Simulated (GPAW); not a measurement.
# 2H-WTe2 monolayer in an electric field, part 2 of 2

Aim: the dipole that a field along the normal induces in 2H-WTe2 monolayer.

GPAW 26.7.0; GPAW, PAW setups; layer in a repeated cell with vacuum, relaxation of atoms and in-plane cell (the session's first sound run).

So far. Step 8 (In a field): The dipole is now 0.0379 e Å, against -5.8e-4 in the run without a field. Step 9 (Field on): The dipole is now 0.0759 e Å, against -5.8e-4 in the run without a field.

## 10. In a field

Level of this step: GPAW, PAW setups; slab in vacuum (GPAW).

The input, run.py:

```python
import json
import numpy as np
from ase import Atoms
from gpaw import GPAW, PW
from gpaw.external import ConstantElectricField

slab = Atoms(
    ['Te', 'W', 'Te'],
    positions=[
        [-0.00000, 2.04935, 7.00000],
        [0.00000, -0.00000, 8.81240],
        [-0.00000, 2.04935, 10.62479]],
    cell=[[3.54959, -0.0, 0.0], [-1.7748, 3.07404, 0.0], [0.0, 0.0, 17.6248]],
    pbc=[True, True, False])

slab.calc = GPAW(mode=PW(400), xc='PBE', kpts={'size': (9, 9, 1), 'gamma': True},
                 occupations={'name': 'fermi-dirac', 'width': 0.05}, nbands='160%',
                 convergence={'density': 1e-05}, maxiter=200,
                 poissonsolver={'dipolelayer': 'xy'},
                 external=ConstantElectricField(0.3, [0, 0, 1]),
                 symmetry={'tolerance': 1e-3}, txt='slab.txt')
result = {}
energy = slab.get_potential_energy()
fermi = slab.calc.get_fermi_level()
v = slab.calc.get_electrostatic_potential().mean((0, 1)) - fermi
n = slab.calc.get_pseudo_density().mean((0, 1))
L = slab.cell[2, 2]
z = np.arange(len(v)) * L / len(v)
low, high = slab.positions[:, 2].min(), slab.positions[:, 2].max()
below, above = np.interp([low - 4.8, high + 4.8], z, v)
slopes = [np.interp(x, z, np.gradient(v, z)) for x in (low - 4.8, high + 4.8)]
eps = np.array([[slab.calc.get_eigenvalues(k, s) for k in range(len(slab.calc.get_ibz_k_points()))]
                for s in range(slab.calc.get_number_of_spins())]) - fermi
top, bottom = eps[eps < 0].max(), eps[eps > 0].min()
dipole = slab.get_dipole_moment()[2]
print(f'energy {energy:.4f} eV, Fermi level {fermi:.4f} eV, dipole {dipole:.5f} e A')
print(f'potential 4.8 A off the faces, from the Fermi level: lower {below:.4f} eV, upper {above:.4f} eV')
print(f'slope of the potential there: lower {slopes[0]:.5f}, upper {slopes[1]:.5f} eV/A')
print(f'nearest levels on the mesh: {top:.4f} and {bottom:.4f} eV')
print('magnetic moment', round(slab.get_magnetic_moment(), 3))
result.update(energy=energy, fermi=fermi, dipole=dipole, below=below, above=above, slopes=slopes, edges=[top, bottom],
              z=z.tolist(), v=v.tolist(), n=n.tolist(), positions=slab.positions.tolist(),
              forces=slab.get_forces(apply_constraint=False).tolist(), moments=slab.get_magnetic_moments().tolist())
json.dump(result, open('result.json', 'w'))
```

Launch:

```sh
$ OMP_NUM_THREADS=1 OPENBLAS_NUM_THREADS=1 python run.py
```

Log:

```text
energy -18.2176 eV, Fermi level 0.9439 eV, dipole 0.11382 e A
potential 4.8 A off the faces, from the Fermi level: lower 5.1117 eV, upper 3.2237 eV
slope of the potential there: lower -0.00057, upper 0.00005 eV/A
nearest levels on the mesh: -0.5392 and 0.5386 eV
magnetic moment 0.0
```

Run time: 77 s. Hardware: 1 thread of Arm Neoverse V2, shared host; peak memory 0.25 GiB.

The dipole is now 0.114 e Å, against -5.8e-4 in the run without a field.

## 11. The series

The members are put on one axis.

This step: induced dipole against applied field (GPAW 26.7.0).

The dipole along the normal by field:

```csv
field (V/Å),dipole along the normal (e·Å)
-0.200,-0.0759
-0.100,-0.0379
-0.050,-0.0190
0.000,-5.8e-4
0.050,0.0190
0.100,0.0379
0.200,0.0759
0.300,0.114
```

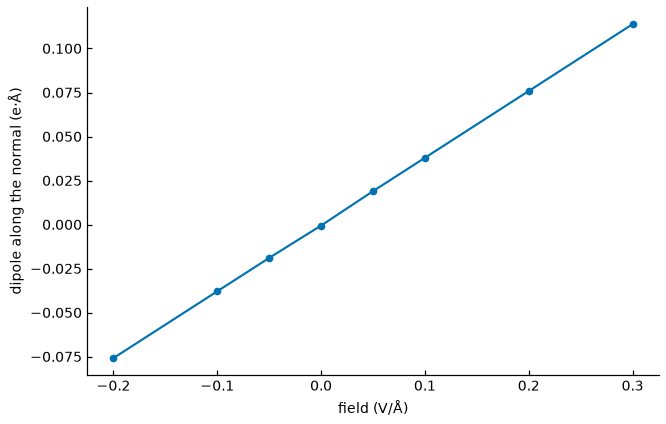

Dipole along the normal, plotted against field.

## 12. A changed run

One more run, with changed settings.

This step: GPAW, PAW setups; slab in vacuum (GPAW 26.7.0).

Edit run.py of step 10 so:

```diff
@@ -4,3 +4,2 @@
 from gpaw import GPAW, PW
-from gpaw.external import ConstantElectricField
 
@@ -15,7 +14,6 @@
 
-slab.calc = GPAW(mode=PW(400), xc='PBE', kpts={'size': (9, 9, 1), 'gamma': True},
+slab.calc = GPAW(mode=PW(140), xc='PBE', kpts={'size': (9, 9, 1), 'gamma': True},
                  occupations={'name': 'fermi-dirac', 'width': 0.05}, nbands='160%',
-                 convergence={'density': 1e-05}, maxiter=200,
+                 convergence={'density': 1e-05}, maxiter=50,
                  poissonsolver={'dipolelayer': 'xy'},
-                 external=ConstantElectricField(0.3, [0, 0, 1]),
                  symmetry={'tolerance': 1e-3}, txt='slab.txt')
```

Log:

```text
energy -16.2952 eV, Fermi level 1.0059 eV, dipole -0.00058 e A
potential 4.8 A off the faces, from the Fermi level: lower 4.1324 eV, upper 4.1338 eV
slope of the potential there: lower -0.00260, upper 0.00260 eV/A
nearest levels on the mesh: -0.5336 and 0.5340 eV
magnetic moment 0.0
```

Run time: 4.2 s. Hardware: 1 thread; peak memory 0.13 GiB.

The run finished. A setting was moved off its sound value on purpose, so it serves as a test and not as the result.

The fault put into the input: a cutoff far too low (ecut = 140).

The two runs compared:

```csv
quantity,this run,sound run,difference
upper work function (eV),4.1338,4.1600,-0.0262
lower work function (eV),4.1324,4.1586,-0.0262
upper ionisation energy (eV),4.6675,4.6991,-0.0317
```

The two runs differ clearly in the upper ionisation energy: 4.67 eV against 4.70 eV.

## 13. Results

* work function, both faces (Fermi level placed in the gap by the smearing): 4.16 eV
* ionisation energy from the upper face (highest filled level on the mesh): 4.70 eV
* electron affinity from the upper face (lowest empty Kohn-Sham level on the mesh): 3.62 eV
* dipole along the normal: -5.8e-4 e Å, near the numerical noise
* induced dipole per field: 0.379 e Å per V/Å
* out-of-plane polarisability per area, α/(ε0 A): 6.29 Å

**Reading.** The field induces 0.379 e Å per V/Å, a polarisable thickness α/(ε0 A) of 6.29 Å beside 3.62 Å between the outermost nuclei. A perfect conductor would give the distance between its two image planes; a dielectric of thickness t gives t(1 - 1/ε). The levels nearest the Fermi level on the mesh lie 1.08 eV apart, so the slab is gapped there: the smearing puts the Fermi level inside the gap, and from either face the ionisation energy is the work function plus 0.54 eV. Both are Kohn-Sham levels on the mesh, and semilocal gaps are too small, so the affinity tends to come out too large and the ionisation energy too small. The induced dipole is linear in the field over this range. With elements this heavy, spin-orbit coupling can move band edges by tenths of an eV. The small printed dipole stands for a step of 9.6 meV from the lower to the upper face, and the probes find 1.4 meV; values this small are near the numerical noise of both. The layer's cell and atoms come from the relaxation; spin-orbit coupling and temperature are left out.

[Logs are printed without paths, hosts, clocks, repeated set-up lines and the standing remarks that a program may print on its own settings, such as how far it seeks lower states.]

[Hosts, paths, dates, database ids (printed as entryN), source tags and the programs' standing remarks are cut or masked in the printed files.]
